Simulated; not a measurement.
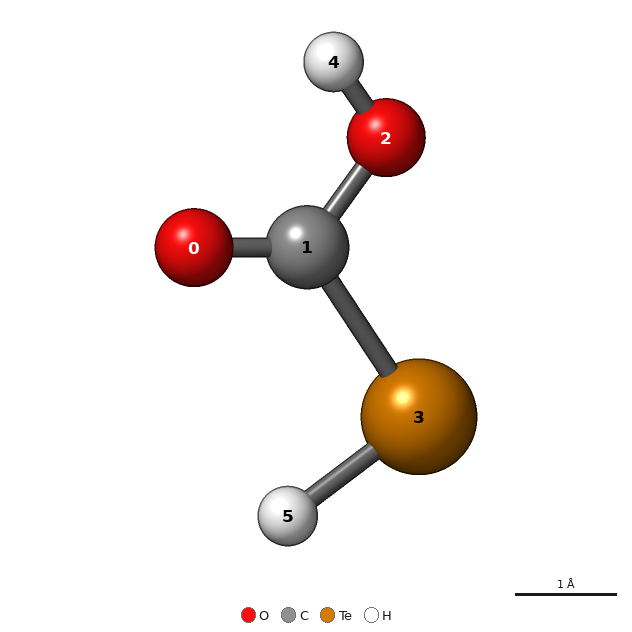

The structure as it stands in the input. Atoms are numbered from 0, in the order of the input.

Input:

```yaml
crystal:
  periodic: [false, false, false]
  atoms:
    - {symbol: O, position_ang: [-0.175192, -0.702451, 1.165430]}
    - {symbol: C, position_ang: [0.171383, -0.195685, 0.145401]}
    - {symbol: O, position_ang: [1.356647, -0.399281, -0.447052]}
    - {symbol: Te, position_ang: [-0.953394, 1.169729, -1.047837]}
    - {symbol: H, position_ang: [1.850467, -1.021524, 0.110449]}
    - {symbol: H, position_ang: [-2.207811, 1.085211, 0.027408]}
basis:
  gaussian: {orbitals: def2-SVP}
hamiltonian: {xc: {name: PBE}}
md: {timestep: 0.5 fs, n_steps: 20, ensemble: nve, temperature: 1000, initial_velocities: maxwell_boltzmann, seed: 67}
```

Command:

```sh
dft run in.yaml --threads 2 --pin off --events-out ev --progress --plain --max-ram 4352MiB
```

Result (its end):

```
mean field -12447.10241659 eV, -457.4225768605 hartree, gradient 1.9e-5 eV, S^2 0.000000; 1 other end points of the search recorded, 0 dependent functions left out
the calculation of the forces begins
reference -12447.10244331 eV, -457.4225778426 hartree; 24, 24 occupied and 54, 54 virtual orbitals, 880 factors
md step    20: t =    10.00 fs  T =   749.6 K  F+E_penalty+E_count = -12447.10241659 eV  E_kin = 0.387597 eV  conserved = -12446.71481919 eV  (28 SCF iters)
Total energy: -12447.10244331 eV, -457.4225778426 hartree
Atom 0 at    -0.194079    -0.746663     1.177436 Å, force     0.717054     0.604761    -0.769778 eV/Å
Atom 1 at     0.217722    -0.169072     0.185811 Å, force    -1.008593    -0.339751     0.094077 eV/Å
Atom 2 at     1.391675    -0.397753    -0.438946 Å, force    -0.599019     0.691412    -0.132496 eV/Å
Atom 3 at    -0.960845     1.172294    -1.056413 Å, force    -0.183412     0.150028     0.643373 eV/Å
Atom 4 at     1.680429    -1.154504     0.069292 Å, force     1.180846    -1.275660     0.587151 eV/Å
Atom 5 at    -1.902908     1.253876     0.353447 Å, force    -0.106876     0.169211    -0.422328 eV/Å
Dipole moment:     0.159740    -0.030536    -0.165486 e Å
```

Self-consistency was reached.

The run behind this (6 atoms in its input) needed 18 s of wall time on 2 threads of Intel Xeon 6975P-C. The host was shared, and the program was a development build.
